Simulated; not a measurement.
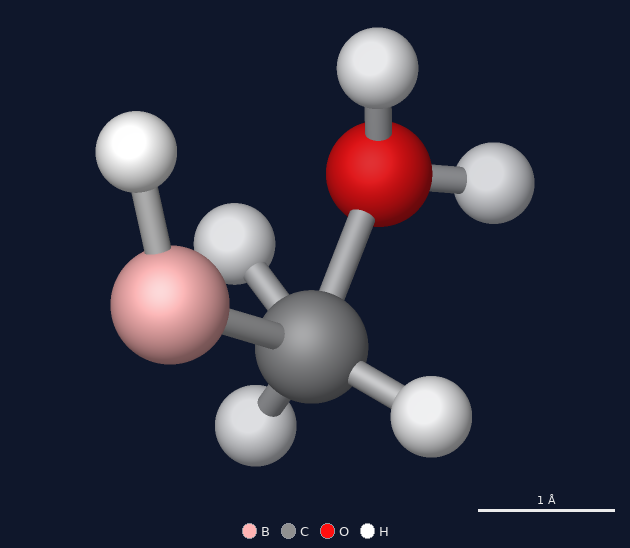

Starting geometry of the run.

The calculation was set up as follows.

```yaml
crystal:
  periodic: [false, false, false]
  atoms:
    - {symbol: B, position_ang: [-1.104356, 0.225048, -0.662679]}
    - {symbol: C, position_ang: [0.350438, 0.409277, -0.147972]}
    - {symbol: O, position_ang: [0.650617, -0.519794, 1.019419]}
    - {symbol: H, position_ang: [-0.165991, 0.320674, 0.773467]}
    - {symbol: H, position_ang: [-1.805018, -0.632989, -0.219235]}
    - {symbol: H, position_ang: [0.542147, 1.403337, 0.261051]}
    - {symbol: H, position_ang: [1.089412, 0.190532, -0.924842]}
    - {symbol: H, position_ang: [0.142267, -1.349411, 0.995462]}
    - {symbol: H, position_ang: [1.591264, -0.684757, 1.204547]}
basis:
  gaussian: {orbitals: def2-SVP}
total_charge: 1
hamiltonian: {xc: pbe, dispersion: d4}
relax: {f_tol: 0.03, max_steps: 250}
```

Command:

```sh
dft run in.yaml --threads 2 --pin off --events-out ev --progress --plain --max-ram 4352MiB
```

Result (its end):

```
mean field -3841.08653457 eV, -141.1573265635 hartree, gradient 1.6e-5 eV, S^2 0.000000; 1 other end points of the search recorded, 0 dependent functions left out
the calculation of the forces begins
reference -3841.08656730 eV, -141.1573277664 hartree; 12, 12 occupied and 60, 60 virtual orbitals, 803 factors
Total energy: -3841.16033350 eV, -141.1600386243 hartree
Atom 0 at    -1.306551     0.416896    -0.547193 Å, force    -0.002529    -0.004200     0.000389 eV/Å
Atom 1 at     0.114324     0.656765    -0.511675 Å, force     0.004329     0.002920     0.003241 eV/Å
Atom 2 at     0.836454    -1.153195     1.525922 Å, force     0.005018     0.000617     0.006296 eV/Å
Atom 3 at     0.494304    -0.082208     0.335854 Å, force    -0.000485     0.000290    -0.001320 eV/Å
Atom 4 at    -2.475759     0.159187    -0.513427 Å, force    -0.000291     0.001117    -0.000355 eV/Å
Atom 5 at     0.381109     1.696015    -0.206021 Å, force     0.000265    -0.000097    -0.001019 eV/Å
Atom 6 at     0.635037     0.389499    -1.461333 Å, force    -0.000349    -0.000903     0.000506 eV/Å
Atom 7 at     1.413292    -1.914252     1.309936 Å, force    -0.003080     0.005199     0.001874 eV/Å
Atom 8 at     1.198570    -0.806792     2.367154 Å, force    -0.002880    -0.004943    -0.009611 eV/Å
Dipole moment:    -0.220700     0.180121    -0.231625 e Å
```

Time and hardware: the run behind this (9 atoms in its input) took 17 s of wall time on 2 threads of Arm Neoverse V2. The host was shared with other jobs. The program was a development build.
